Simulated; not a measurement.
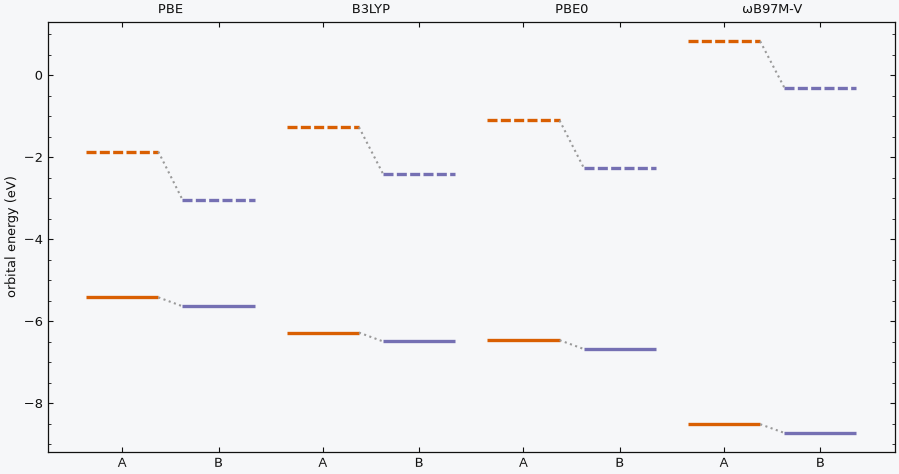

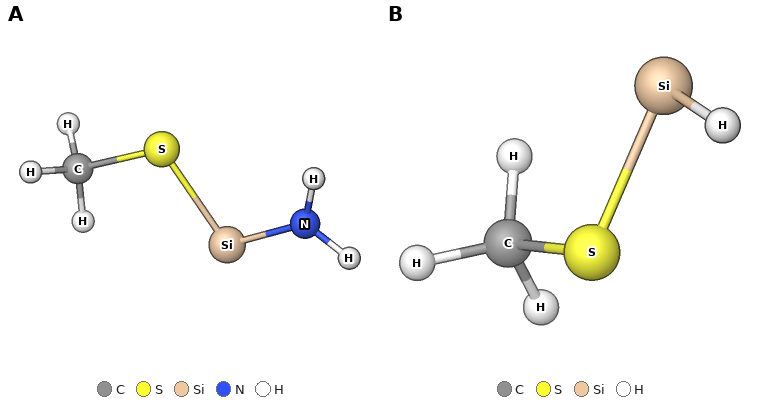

One change: A, CH₅NSSi (SMILES CS[Si]N), becomes B, CH₄SSi (SMILES CS[SiH]). NH₂ on Si is replaced by H. HOMO (solid) and LUMO (dashed) computed in def2-TZVPP at PBE0-D4/def2-TZVP geometries, both minima by their frequencies, gas phase. Empty levels above zero depend strongly on the basis.

### What does the change do to HOMO and LUMO?

PBE: the HOMO falls by 0.22 eV, the LUMO falls by 1.17 eV, and the separation goes from 3.55 to 2.60 eV. B3LYP: the HOMO falls by 0.22 eV, the LUMO falls by 1.14 eV, and the separation goes from 5.01 to 4.08 eV. PBE0: the HOMO falls by 0.21 eV, the LUMO falls by 1.15 eV, and the separation goes from 5.36 to 4.42 eV. ωB97M-V: the HOMO falls by 0.21 eV, the LUMO falls by 1.13 eV, and the separation goes from 9.33 to 8.42 eV.

### Do the functionals agree on the effect?

They agree on the direction for both levels; the HOMO shift lies between −0.22 and −0.21 eV and the LUMO shift between −1.17 and −1.13 eV, while the separations themselves differ by up to 5.8 eV between functionals.

Note: one conformer of each flexible molecule.
